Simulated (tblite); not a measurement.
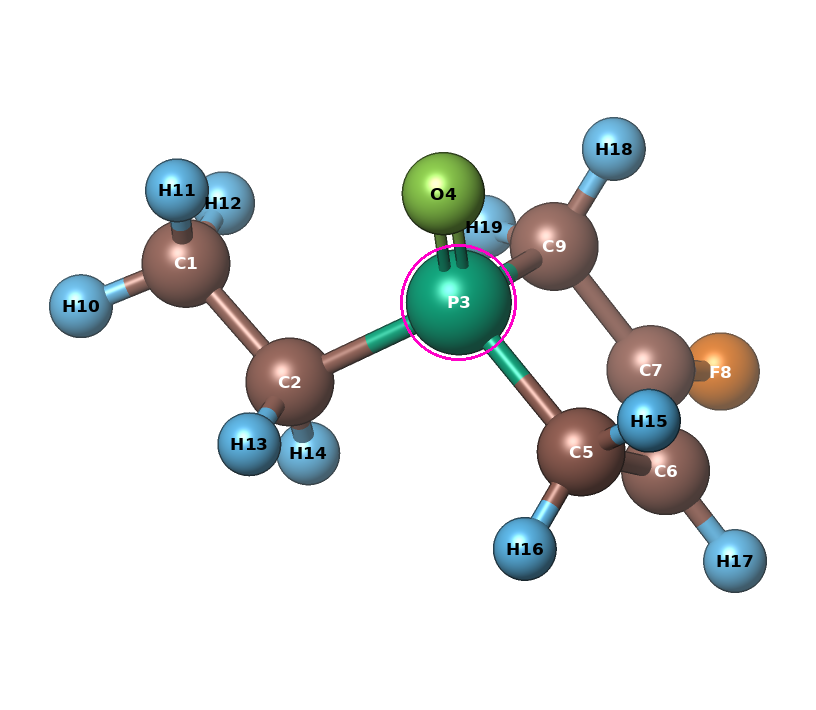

Depth is shown by fading: the farther an atom, the more it takes the colour of the background. Circles mark the stereogenic atoms. The geometry was computed by an optimisation with GFN2-xTB. A GFN2-xTB frequency run at this geometry shows a minimum.

Give the R/S and E/Z labels.

Answer. P3: R (priorities O4 > C9 > C5 > C2).
